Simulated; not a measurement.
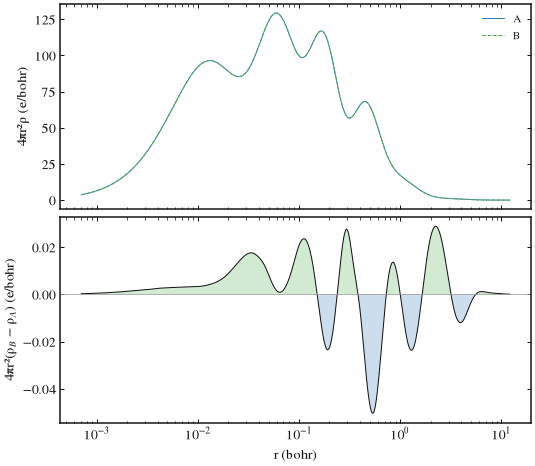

The neutral lutetium atom in [Xe] 4f14 5d1 6s2 (high spin) was computed by two methods: BLYP; PBE. Both runs are scalar-relativistic, spin-polarised and spherical. Computed with the in-house radial solver.

The plot shows both radial densities and the radial density of run B less that of run A; on the logarithmic r axis, areas aren't charges.

A is PBE and B is BLYP.

Where does the charge move between the methods?

Answer. B holds 0.037 electrons more than A where the difference is positive (most at r = 2.2 bohr) and as many fewer where it is negative (most at r = 0.53 bohr), out of 71 electrons.

Cost: of two timed runs behind this, the shorter took 0.44 s of wall time and the longer 0.46 s, on one thread (processor not recorded).
